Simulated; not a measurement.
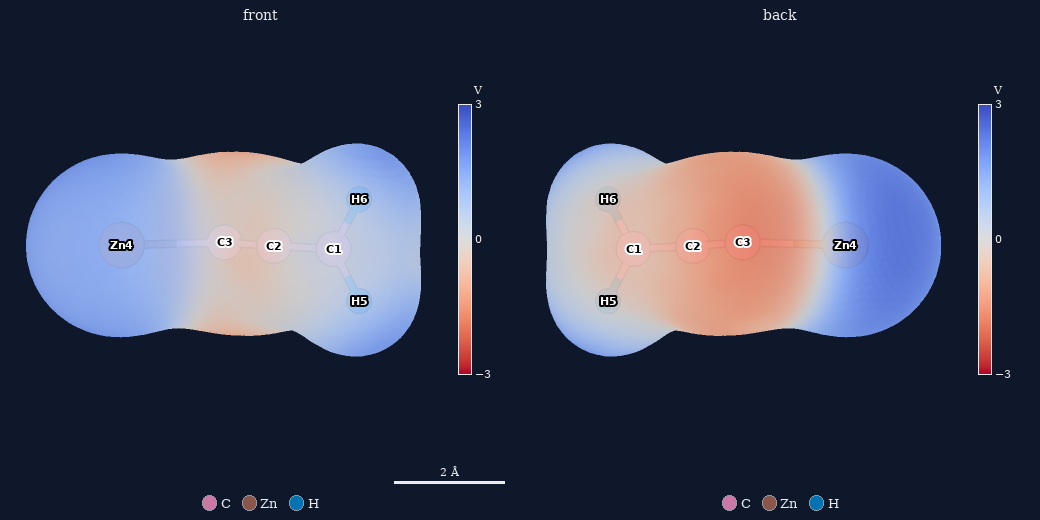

Figure. C3H2Zn. The molecular electrostatic potential painted on the density surface at 0.004 e/bohr³, seen from the front and from behind; red is negative and blue positive.

Geometry: B3LYP-D3(BJ)/def2-SVP.

Method: isolated molecule in a Gaussian basis; Kohn-Sham density functional theory, functional PBE0.

Input file:

```
crystal:
  periodic: [false, false, false]
  atoms:
    - symbol: C
      position_ang: [-1.262441, 1.273834, 0.102969]
    - symbol: C
      position_ang: [-1.522283, -0.005943, -0.189045]
    - symbol: C
      position_ang: [-1.985850, -1.173011, -0.477033]
    - symbol: Zn
      position_ang: [-0.590181, -2.610013, -0.644213]
    - symbol: H
      position_ang: [-1.069453, 2.011004, -0.684522]
    - symbol: H
      position_ang: [-1.243246, 1.630256, 1.139020]
basis:
  gaussian:
    orbitals: def2-TZVPD
hamiltonian:
  xc: {name: PBE0}
output: {forces: true, orbitals: {seedname: orbitals}}
```

Run with:

```sh
dft run input.yaml --threads 2 --pin off --max-ram 4350MiB --events-out events.jsonl --progress --plain --runs-dir runs
```

> Describe the electrostatic potential map.

The most negative region (about −1.7 V) lies over C3, the most positive (about +2.4 V) over Zn4.

Timing: the run behind this (6 atoms in its input) took 5.4 s of wall time on 2 threads of Arm Neoverse V2. The host was shared with other jobs. The program was a development build.
